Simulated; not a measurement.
**Zr8Br3Cl5 (Br on 38 % of the Cl sites, one arrangement): spectral function in the small cell's zone**

Aim: the bands of Zr8Br3Cl5 (Br on 38 % of the Cl sites, one arrangement) unfolded onto the small cell's zone, to see what the second element does to them.

Method: DFT, PBE, plane-wave PAW, default files, scalar-relativistic, in the first sound run; inputs show where later runs differ.

The structure was built from a prototype and need not be the compound's stable phase.

## Step 1: Set-up

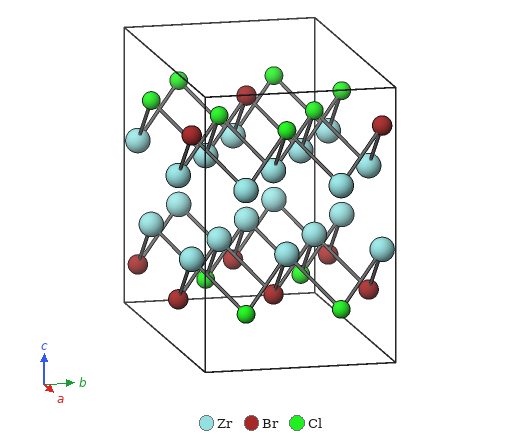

The cell as given, slightly off an axis (zirconium light teal, bromine red, chlorine green). This picture shows the conventional cell, with its axes. Some periodic images of atoms are drawn too.

Structure file:

```cif
data_structure
_symmetry_space_group_name_H-M 'P 1'
_symmetry_Int_Tables_number 1
_cell_length_a 6.7748
_cell_length_b 6.7748
_cell_length_c 9.7259
_cell_angle_alpha 90.000
_cell_angle_beta 90.000
_cell_angle_gamma 60.000
_cell_volume 386.59
loop_
_atom_site_label
_atom_site_type_symbol
_atom_site_fract_x
_atom_site_fract_y
_atom_site_fract_z
_atom_site_occupancy
Zr1 Zr 0.83333 0.33333 0.36887 1
Zr2 Zr 0.33333 0.33333 0.36887 1
Zr3 Zr 0.83333 0.83333 0.36887 1
Zr4 Zr 0.33333 0.83333 0.36887 1
Zr5 Zr 0.16667 0.16667 0.63113 1
Zr6 Zr 0.66667 0.16667 0.63113 1
Zr7 Zr 0.16667 0.66667 0.63113 1
Zr8 Zr 0.66667 0.66667 0.63113 1
Br9 Br 0.83333 0.33333 0.81905 1
Cl10 Cl 0.33333 0.33333 0.81905 1
Cl11 Cl 0.83333 0.83333 0.81905 1
Cl12 Cl 0.33333 0.83333 0.81905 1
Br13 Br 0.16667 0.16667 0.18095 1
Cl14 Cl 0.66667 0.16667 0.18095 1
Br15 Br 0.16667 0.66667 0.18095 1
Cl16 Cl 0.66667 0.66667 0.18095 1
```

## Step 2: Relaxing the atoms

Atoms near a foreign or missing neighbour move off the ideal sites, so they are relaxed first.

Input file input.yaml:

```yaml
crystal:
  lattice:
    - [6.7748041767, 0.0, 0.0]
    - [3.3874020882, 5.8671525228, 0.0]
    - [0.0, 0.0, 9.7259159988]
  atoms:
    - { symbol: Zr, position: [0.8333333333, 0.3333333334, 0.36887481] }
    - { symbol: Zr, position: [0.3333333333, 0.3333333334, 0.36887481] }
    - { symbol: Zr, position: [0.8333333333, 0.8333333333, 0.36887481] }
    - { symbol: Zr, position: [0.3333333333, 0.8333333333, 0.36887481] }
    - { symbol: Zr, position: [0.1666666667, 0.1666666666, 0.63112519] }
    - { symbol: Zr, position: [0.6666666667, 0.1666666666, 0.63112519] }
    - { symbol: Zr, position: [0.1666666667, 0.6666666666, 0.63112519] }
    - { symbol: Zr, position: [0.6666666667, 0.6666666666, 0.63112519] }
    - { symbol: Br, position: [0.8333333333, 0.3333333334, 0.8190517] }
    - { symbol: Cl, position: [0.3333333333, 0.3333333334, 0.8190517] }
    - { symbol: Cl, position: [0.8333333333, 0.8333333333, 0.8190517] }
    - { symbol: Cl, position: [0.3333333333, 0.8333333333, 0.8190517] }
    - { symbol: Br, position: [0.1666666667, 0.1666666666, 0.1809483] }
    - { symbol: Cl, position: [0.6666666667, 0.1666666666, 0.1809483] }
    - { symbol: Br, position: [0.1666666667, 0.6666666666, 0.1809483] }
    - { symbol: Cl, position: [0.6666666667, 0.6666666666, 0.1809483] }
kpoints:
  mp_grid: { grid: [6, 6, 4] }
scf:
  occupations: { method: fermi_dirac, width: 0.05 }
  n_extra_bands: 18
hamiltonian:
  xc: pbe
  pseudopotentials: { kind: paw }
output:
  forces: true
relax:
  f_tol: 0.04
  max_steps: 40
```

On the command line:

```bash
> dft run input.yaml --threads 4 --pin off --max-ram 12288MiB --backend cpu --events-out ev --progress --plain --runs-dir out
```

Numbers of over 12 decimals in the logs are rounded to 6 here.

The log of the run:

```text
scf.n_extra_bands = 18 over 76 filled bands (N_el = 152.0): the run solves 94 bands
Engine: dft, x86_64-unknown-linux-gnu
Pseudopotentials: kind: paw
Pseudopotential: Zr, paw, valence charge 12, recommended cutoff 420 eV (normal), Zr.paw
Pseudopotential: Br, paw, valence charge 7, recommended cutoff 420 eV (normal), Br.paw
Pseudopotential: Cl, paw, valence charge 7, recommended cutoff 420 eV (normal), Cl.paw
Functional definition: PBE
  parameter kappa = 0.804
  parameter beta = 0.066725
  exchange = pbe_x(kappa = kappa, mu = beta*pi^2/3)
  correlation = pbe_c(beta = beta)
Crystal: 16 atoms, lattice volume = 386.594 Å³
Basis set: ecut = 420 eV, 7509 PW (Γ), exchange–correlation on 96×96×144 points (8 copies of the dense FFT grid, shifted against one another)
Bands: 94, of which v1, the nominal top of the filled ones, is band 76 counted from 1 (75 counted from 0)
Symmetry: 2 space group operations
Space group: Cm (ITA 8), of the structure as read, at distance tolerance 7.3e-5 Å
k-points: 47 of 144 (time reversal used)
Non-local potential: Zr, projectors of the file, l = 0: 3, l = 1: 2, l = 2: 2, l = 3: 2
Non-local potential: Br, projectors of the file, l = 0: 2, l = 1: 2, l = 2: 2
Non-local potential: Cl, projectors of the file, l = 0: 2, l = 1: 2, l = 2: 2
PAW form: soft (Blöchl's): semilocal exchange-correlation on the pseudo side does not see the compensation charge
PAW one-centre angular grid: Zr, 590 points (default); XC on 64 Gauss nodes
PAW one-centre angular grid: Br, 110 points (default); XC on 64 Gauss nodes
PAW one-centre angular grid: Cl, 110 points (default); XC on 64 Gauss nodes
Initial density: superposition of atomic densities (neutral atoms: chi_scale 0, normalization atom), corrected by the library's trained network
Initial wavefunctions: pseudopotential atomic-orbital guess
Functional: x = pbe(κ = 0.804, μ = 0.219515), c = pbe(β = 0.066725)
SCF iter   1: F=—  HF=-47235.597712 eV  |F-HF|=—  |Δ(HF+E_count)|=         —  Δρ=3.67e-3  dr2=1.28e-1  ethr=1.77e-3  ⟨swp⟩=6.7  Hψ=18587  notcnv=0  defer=59
preconditioner: auto → LDOS  [metal: Δε(μ)=0.001 eV  Ē_g=7.937 eV  σ=0.050 eV  W_gap=0.00  n_scr=96 (ndim 8)  ℏωp=17.7 eV  f_vac=0.072  D(μ)=11.39/eV (n_scr^D=96)  β→1.0]
SCF iter   2: F=—  HF=-47235.611996 eV  |F-HF|=—  |Δ(HF+E_count)|=   1.43e-2  Δρ=2.50e-3  dr2=9.45e-2  ethr=8.42e-5  ⟨swp⟩=2.9  Hψ=7569  notcnv=0  defer=223
SCF iter   3: F=—  HF=-47235.594982 eV  |F-HF|=—  |Δ(HF+E_count)|=   1.70e-2  Δρ=8.54e-4  dr2=7.78e-3  ethr=6.22e-5  ⟨swp⟩=2.0  Hψ=6422  notcnv=0  defer=223
SCF iter   4: F=—  HF=-47235.593939 eV  |F-HF|=—  |Δ(HF+E_count)|=   1.04e-3  Δρ=2.47e-4  dr2=3.49e-4  ethr=5.12e-6  ⟨swp⟩=2.0  Hψ=5907  notcnv=0  defer=223
iter 5 did not close the SCF: its close was put off for the readings that it lacked (scf_convergence_deferred on its scf_iter line)
SCF iter   5: F=-47235.593999 eV  HF=-47235.593996 eV  |F-HF|=2.98e-6  |Δ(HF+E_count)|=   5.69e-5  Δρ=8.79e-5  dr2=2.77e-5  ethr=2.29e-7  ⟨swp⟩=2.0  Hψ=6116  notcnv=0  defer=223
SCF iter   6: F=-47235.594007 eV  HF=-47235.594007 eV  |F-HF|=5.26e-7  |Δ(HF+E_count)|=   1.08e-5  Δρ=2.56e-5  dr2=2.01e-6  ethr=1.82e-8  ⟨swp⟩=2.0  Hψ=14155  notcnv=0
SCF 1 converged in 6 iterations: F = -47235.594007 eV  dr2 = 2.01e-6
  greatest PAW one-centre occupation: 0.996 electrons in one spin orbital (limit 2), on the Zr atom at site 3 (counted from 0), in its partial waves of l = 0
relax step   1: F+E_penalty+E_count = -47235.59400704 eV  Δ(F+E_penalty+E_count) = +0.000e0 eV  max|allowed force component| = 1.093e0 eV/Å  Δτ_max = 0.0000 Å  (6 SCF iters, dr2 threshold 4.00e-5 eV, accepted)
Initial density: handed on by an earlier stage of this run
Initial wavefunctions: those handed on with the density
iter 1 solved again at ethr=2.21e-3 eV; its pass at ethr=3.10e-3 eV (dr2=3.36e0 eV) is discarded
SCF iter   1: F=—  HF=-47235.607379 eV  |F-HF|=—  |Δ(HF+E_count)|=         —  Δρ=1.77e-2  dr2=3.38e0  ethr=2.21e-3  ⟨swp⟩=1.0  Hψ=17904  notcnv=0  defer=96
preconditioner: auto → LDOS  [metal: Δε(μ)=0.002 eV  Ē_g=7.440 eV  σ=0.050 eV  W_gap=0.01  n_scr=96 (ndim 8)  ℏωp=17.7 eV  f_vac=0.095  D(μ)=7.64/eV (n_scr^D=40)  β→1.0]
SCF iter   2: F=—  HF=-47235.305894 eV  |F-HF|=—  |Δ(HF+E_count)|=   3.01e-1  Δρ=1.46e-2  dr2=1.98e0  ethr=2.21e-3  ⟨swp⟩=3.1  Hψ=8837  notcnv=0  defer=99
SCF iter   3: F=—  HF=-47234.807879 eV  |F-HF|=—  |Δ(HF+E_count)|=   4.98e-1  Δρ=3.46e-3  dr2=1.56e-1  ethr=1.30e-3  ⟨swp⟩=3.0  Hψ=7729  notcnv=0  defer=160
SCF iter   4: F=—  HF=-47234.777616 eV  |F-HF|=—  |Δ(HF+E_count)|=   3.03e-2  Δρ=1.21e-3  dr2=1.35e-2  ethr=1.03e-4  ⟨swp⟩=2.4  Hψ=6692  notcnv=0  defer=160
SCF iter   5: F=—  HF=-47234.776393 eV  |F-HF|=—  |Δ(HF+E_count)|=   1.22e-3  Δρ=3.94e-4  dr2=5.40e-4  ethr=8.87e-6  ⟨swp⟩=2.0  Hψ=6158  notcnv=0  defer=160
SCF iter   6: F=—  HF=-47234.776634 eV  |F-HF|=—  |Δ(HF+E_count)|=   2.40e-4  Δρ=1.32e-4  dr2=1.12e-4  ethr=3.55e-7  ⟨swp⟩=2.6  Hψ=8434  notcnv=0  defer=160
SCF iter   7: F=-47234.776635 eV  HF=-47234.776635 eV  |F-HF|=1.82e-7  |Δ(HF+E_count)|=   1.51e-6  Δρ=3.59e-5  dr2=5.17e-6  ethr=4.91e-8  ⟨swp⟩=2.4  Hψ=14570  notcnv=0
SCF 2 converged in 7 iterations: F = -47234.776635 eV  dr2 = 5.17e-6
relax step   2: F+E_penalty+E_count = -47234.77663496 eV  Δ(F+E_penalty+E_count) = +8.174e-1 eV  max|allowed force component| = 2.792e0 eV/Å  Δτ_max = 0.1940 Å  (7 SCF iters, dr2 threshold 7.47e-5 eV, rejected (line search))
iter 1 solved again at ethr=1.03e-3 eV; its pass at ethr=3.10e-3 eV (dr2=1.57e0 eV) is discarded
SCF iter   1: F=—  HF=-47236.226025 eV  |F-HF|=—  |Δ(HF+E_count)|=         —  Δρ=1.21e-2  dr2=1.58e0  ethr=1.03e-3  ⟨swp⟩=1.0  Hψ=15574  notcnv=0  defer=110
preconditioner: auto → LDOS  [metal: Δε(μ)=0.009 eV  Ē_g=7.901 eV  σ=0.050 eV  W_gap=0.05  n_scr=96 (ndim 8)  ℏωp=17.7 eV  f_vac=0.070  D(μ)=10.28/eV (n_scr^D=60)  β→1.0]
SCF iter   2: F=—  HF=-47236.079553 eV  |F-HF|=—  |Δ(HF+E_count)|=   1.46e-1  Δρ=9.72e-3  dr2=8.40e-1  ethr=1.03e-3  ⟨swp⟩=3.1  Hψ=8658  notcnv=0  defer=110
SCF iter   3: F=—  HF=-47235.857243 eV  |F-HF|=—  |Δ(HF+E_count)|=   2.22e-1  Δρ=2.31e-3  dr2=5.77e-2  ethr=5.53e-4  ⟨swp⟩=3.0  Hψ=7762  notcnv=0  defer=149
SCF iter   4: F=—  HF=-47235.844903 eV  |F-HF|=—  |Δ(HF+E_count)|=   1.23e-2  Δρ=7.37e-4  dr2=3.79e-3  ethr=3.80e-5  ⟨swp⟩=2.0  Hψ=6086  notcnv=0  defer=149
SCF iter   5: F=—  HF=-47235.844872 eV  |F-HF|=—  |Δ(HF+E_count)|=   3.16e-5  Δρ=2.26e-4  dr2=1.72e-4  ethr=2.49e-6  ⟨swp⟩=2.1  Hψ=5745  notcnv=0  defer=149
SCF iter   6: F=—  HF=-47235.844953 eV  |F-HF|=—  |Δ(HF+E_count)|=   8.15e-5  Δρ=5.94e-5  dr2=2.13e-5  ethr=1.13e-7  ⟨swp⟩=2.0  Hψ=6180  notcnv=0  defer=149
SCF iter   7: F=—  HF=-47235.844885 eV  |F-HF|=—  |Δ(HF+E_count)|=   6.87e-5  Δρ=2.31e-5  dr2=2.01e-6  ethr=1.40e-8  ⟨swp⟩=2.0  Hψ=6334  notcnv=0  defer=149
SCF iter   8: F=—  HF=-47235.844885 eV  |F-HF|=—  |Δ(HF+E_count)|=   5.57e-7  Δρ=7.45e-6  dr2=2.44e-7  ethr=1.32e-9  ⟨swp⟩=2.0  Hψ=6031  notcnv=0  defer=149
SCF iter   9: F=-47235.844885 eV  HF=-47235.844885 eV  |F-HF|=6.46e-9  |Δ(HF+E_count)|=   6.52e-8  Δρ=1.78e-6  dr2=1.49e-8  ethr=6.58e-11  ⟨swp⟩=4.0  Hψ=13922  notcnv=0
SCF 3 converged in 9 iterations: F = -47235.844885 eV  dr2 = 1.49e-8
relax step   3: F+E_penalty+E_count = -47235.84488526 eV  Δ(F+E_penalty+E_count) = -2.509e-1 eV  max|allowed force component| = 5.580e-1 eV/Å  Δτ_max = 0.0927 Å  (9 SCF iters, accepted)
[...]
relax step   4: F+E_penalty+E_count = -47235.89643256 eV  Δ(F+E_penalty+E_count) = -5.155e-2 eV  max|allowed force component| = 7.707e-2 eV/Å  Δτ_max = 0.0618 Å  (6 SCF iters, dr2 threshold 1.95e-5 eV, accepted)
SCF iter   1: F=—  HF=-47235.901005 eV  |F-HF|=—  |Δ(HF+E_count)|=         —  Δρ=8.60e-4  dr2=7.10e-3  ethr=1.35e-4  ⟨swp⟩=2.7  Hψ=7084  notcnv=0  defer=176
preconditioner: auto → LDOS  [metal: Δε(μ)=0.003 eV  Ē_g=7.819 eV  σ=0.050 eV  W_gap=0.02  n_scr=96 (ndim 8)  ℏωp=17.7 eV  f_vac=0.071  D(μ)=10.84/eV (n_scr^D=84)  β→1.0]
SCF iter   2: F=—  HF=-47235.900658 eV  |F-HF|=—  |Δ(HF+E_count)|=   3.47e-4  Δρ=7.30e-4  dr2=4.92e-3  ethr=4.67e-6  ⟨swp⟩=2.5  Hψ=9146  notcnv=0  defer=170
SCF iter   3: F=—  HF=-47235.899293 eV  |F-HF|=—  |Δ(HF+E_count)|=   1.36e-3  Δρ=1.35e-4  dr2=1.70e-4  ethr=3.24e-6  ⟨swp⟩=2.0  Hψ=6592  notcnv=0  defer=170
SCF iter   4: F=—  HF=-47235.899266 eV  |F-HF|=—  |Δ(HF+E_count)|=   2.80e-5  Δρ=4.93e-5  dr2=2.02e-5  ethr=1.12e-7  ⟨swp⟩=2.0  Hψ=5881  notcnv=0  defer=170
SCF iter   5: F=—  HF=-47235.899171 eV  |F-HF|=—  |Δ(HF+E_count)|=   9.44e-5  Δρ=1.61e-5  dr2=1.17e-6  ethr=1.33e-8  ⟨swp⟩=2.0  Hψ=5956  notcnv=0  defer=170
SCF iter   6: F=—  HF=-47235.899171 eV  |F-HF|=—  |Δ(HF+E_count)|=   2.80e-7  Δρ=5.98e-6  dr2=2.41e-7  ethr=7.71e-10  ⟨swp⟩=2.0  Hψ=6349  notcnv=0  defer=170
SCF iter   7: F=-47235.899171 eV  HF=-47235.899171 eV  |F-HF|=8.66e-10  |Δ(HF+E_count)|=   2.18e-9  Δρ=2.03e-6  dr2=1.58e-8  ethr=6.58e-11  ⟨swp⟩=4.0  Hψ=13525  notcnv=0
SCF 5 converged in 7 iterations: F = -47235.899171 eV  dr2 = 1.58e-8
relax step   5: F+E_penalty+E_count = -47235.89917137 eV  Δ(F+E_penalty+E_count) = -2.739e-3 eV  max|allowed force component| = 6.772e-3 eV/Å  Δτ_max = 0.0206 Å  (7 SCF iters, accepted)
SCF converged after 7 iterations
Free energy (F): -47235.899171 eV
Harris-Foulkes:  -47235.899171 eV  (|F-HF|=8.66e-10)
Internal energy: -47235.815051 eV  (E = F + TS)
E sigma→0 (E₀):  -47235.857111 eV
Entropy (-TS):   -0.084120 eV (-5.258 meV/atom)
Fermi energy:    9.587754 eV
--- Per-component energies (eV) ---
  E_band       = -1171.485540
  E_kinetic    = 3868.806097
  E_local      = -10714.051939  (includes V_loc(G=0)·N_el)
  E_nonlocal   = 992.529355
  E_hartree    = 3895.841363
  E_xc         = -2623.134258
  E_vxc        = -2449.603738  (∫ρ·V_xc dr)
  E_paw        = -33667.728618  (= ΣΔE_a)
  E_vpaw       = -660.849049  (= ΣTr[D̂ρ^β])
  E_aug_tail   = 0.000644  (compensation charges beyond the density's cutoff)
  E_ewald      = -8988.077696
  E_smearing   = -0.084120  (= −TS)
  E_closure    = -0.000000  (closes the sum)
  Σ components = -47235.899171   (vs F -47235.899171, Δ=0.00e0)
--- Forces (eV/Å), atoms counted from 1 ---
  atom   1  Zr    -0.00015282     0.00008823     0.00676819
  atom   2  Zr     0.00024056     0.00528635    -0.00410666
  atom   3  Zr    -0.00336520     0.00194290     0.00254376
  atom   4  Zr    -0.00445783    -0.00285151    -0.00410666
  atom   5  Zr    -0.00342051     0.00197483    -0.00194763
  atom   6  Zr    -0.00042352     0.00018515    -0.00055660
  atom   7  Zr     0.00489767    -0.00282767    -0.00171958
  atom   8  Zr    -0.00037211     0.00027421    -0.00055660
  atom   9  Br     0.00000346    -0.00000200     0.00134303
  atom  10  Cl     0.00188889    -0.00042143     0.00270655
  atom  11  Cl     0.00207552    -0.00119830     0.00619715
  atom  12  Cl     0.00130941    -0.00142511     0.00270655
  atom  13  Br     0.00597575    -0.00345010    -0.00121342
  atom  14  Cl    -0.00349567     0.00378934    -0.00585584
  atom  15  Br     0.00433160    -0.00250085     0.00359559
  atom  16  Cl    -0.00502950     0.00113267    -0.00585584
  max |Σ_I F_I| component: 5.80e-5 eV/Å
--- Relaxed structure (5 steps of the walk, 4 accepted, 0 SCFs on fresh bases) ---
  F+E_penalty+E_count = -47235.89917137 eV   max|allowed force component| = 6.772e-3 eV/Å
  atoms:
    - { symbol: Zr, position: [0.832955, 0.333522, 0.373850] }
    - { symbol: Zr, position: [0.335801, 0.332171, 0.372500] }
    - { symbol: Zr, position: [0.833177, 0.833411, 0.372899] }
    - { symbol: Zr, position: [0.335801, 0.832028, 0.372500] }
    - { symbol: Zr, position: [0.167149, 0.166426, 0.628930] }
    - { symbol: Zr, position: [0.664856, 0.166497, 0.629791] }
    - { symbol: Zr, position: [0.165621, 0.667189, 0.628442] }
    - { symbol: Zr, position: [0.664856, 0.668646, 0.629791] }
    - { symbol: Br, position: [0.831822, 0.334089, 0.832172] }
    - { symbol: Cl, position: [0.331713, 0.334104, 0.811880] }
    - { symbol: Cl, position: [0.832256, 0.833872, 0.812314] }
    - { symbol: Cl, position: [0.331713, 0.834183, 0.811880] }
    - { symbol: Br, position: [0.167976, 0.166012, 0.171177] }
    - { symbol: Cl, position: [0.668226, 0.166040, 0.190853] }
    - { symbol: Br, position: [0.167853, 0.666074, 0.170170] }
    - { symbol: Cl, position: [0.668226, 0.665734, 0.190853] }
```

The job ended after 1.8 min (4 threads of Intel Xeon Platinum 8488C (Sapphire Rapids), shared host; peak memory 1.8 GiB; 6.8 min of CPU time).

Step by step:

| step | energy less that of the first step (eV) | largest force component (eV/Å) |
| --- | --- | --- |
| 1 | 0.0000 | 1.0933 |
| 2 | 0.8174 | 2.7924 |
| 3 | -0.2509 | 0.5580 |
| 4 | -0.3024 | 0.0771 |
| 5 | -0.3052 | 0.0068 |

Relaxation step 2 was tried and not accepted.

The run keeps the 2 symmetry operations that it works with, so distortions that break them were not tested.

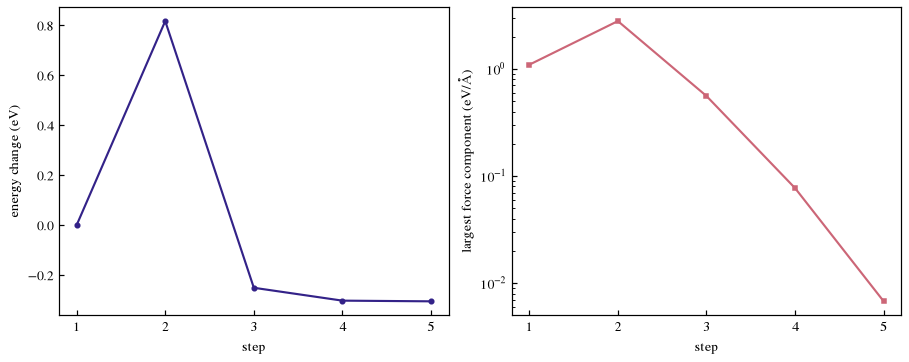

Energy and largest force along the relaxation.

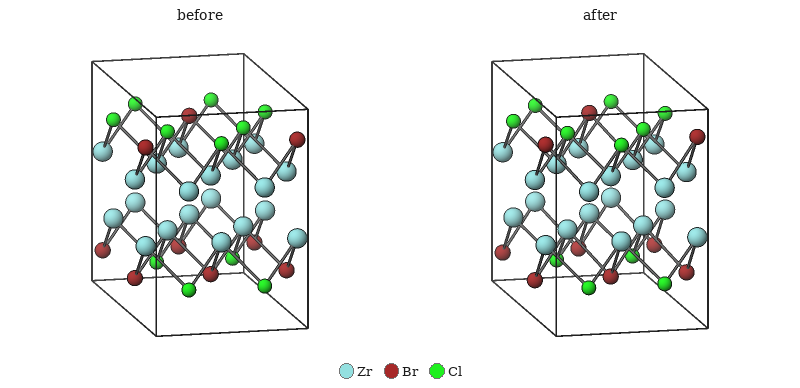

The structure before and after the relaxation, drawn at the same scale.

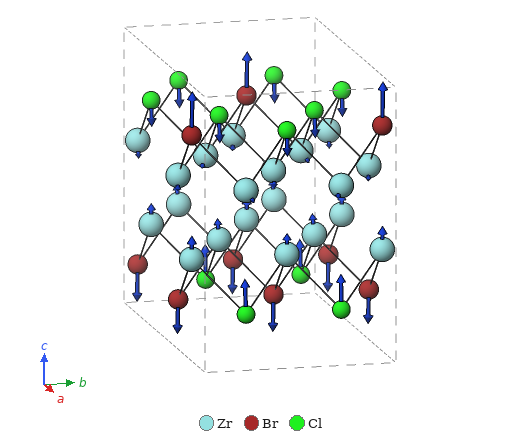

Displacements in the relaxation, exaggerated; the longest in the cell stands for 0.13 Å. Some periodic images of atoms are drawn too.

The atoms that moved most (Å):

| atom | dx | dy | dz | length |
| --- | --- | --- | --- | --- |
| Br9 | -0.008 | 0.004 | 0.128 | 0.128 |
| Br15 | 0.006 | -0.003 | -0.105 | 0.105 |
| Cl14 | 0.008 | -0.004 | 0.096 | 0.097 |
| Cl16 | 0.007 | -0.005 | 0.096 | 0.097 |
| Br13 | 0.007 | -0.004 | -0.095 | 0.095 |
| Cl10 | -0.008 | 0.005 | -0.070 | 0.070 |
| Cl12 | -0.008 | 0.005 | -0.070 | 0.070 |
| Cl11 | -0.005 | 0.003 | -0.066 | 0.066 |

Numbers from this step:

| Property | Result |
| --- | --- |
| free energy | -47235.8992 eV |
| energy at zero smearing | -47235.8571 eV |
| smearing term TS | 0.08412 eV |
| Fermi energy | 9.588 eV |
| symmetry operations | 2 |

The relaxation ends 19 meV an atom lower, with a largest force component of 0.0068 eV/Å.

(Part 1 of 3 ends here.)

[Logs are printed without paths, hosts, clocks, repeated set-up lines and the standing remarks that a program may print on its own settings, such as how far it seeks lower states.]

[Hosts, paths, dates, database ids (printed as entryN), source tags and the programs' standing remarks are cut or masked in the printed files.]

[Maps of the electrostatic potential energy from the program leave out the sawtooth potential of an applied field or a dipole correction, so their vacuum need not be flat; work functions include it.]
